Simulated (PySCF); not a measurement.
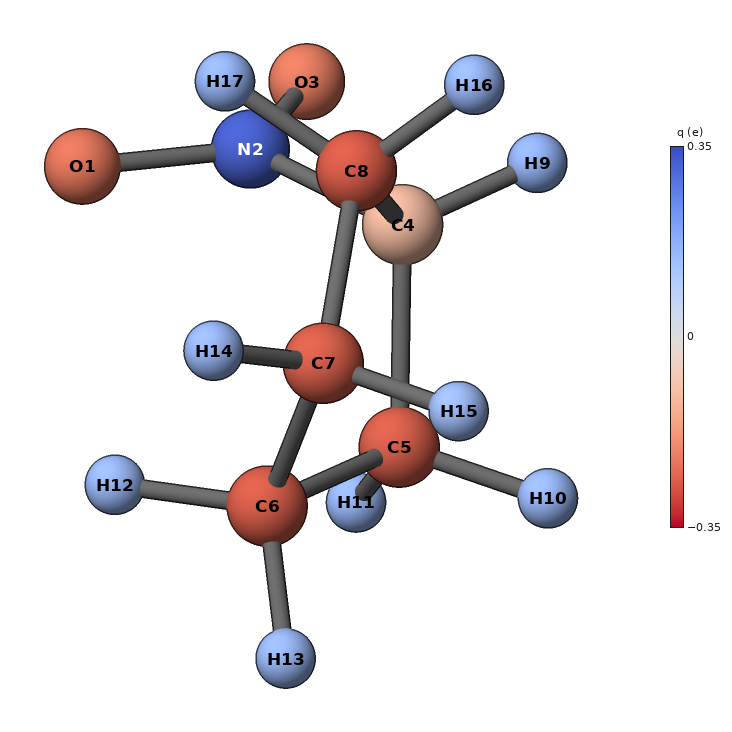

Atoms are coloured by their IAO charges. The geometry was computed by an optimisation with PBE0-D3(BJ)/def2-SVP. No frequency run is at hand to confirm it as a minimum. Method: PBE0/STO-3G, gas phase (PySCF 2.14.0).

List the IAO charges.

```
atom  value (e)
  O1      −0.22
  N2       0.31
  O3      −0.21
  C4      −0.10
  C5      −0.26
  C6      −0.26
  C7      −0.26
  C8      −0.26
  H9       0.15
 H10       0.14
 H11       0.14
 H12       0.14
 H13       0.14
 H14       0.14
 H15       0.13
 H16       0.14
 H17       0.14
```

The PBE0/STO-3G NMR shielding run behind this (17 atoms in its input) needed 5.8 s (wall time) on one thread of Intel Xeon Platinum 8488C, with a peak memory of 0.45 GiB. The host was shared with other jobs, which can slow a run.
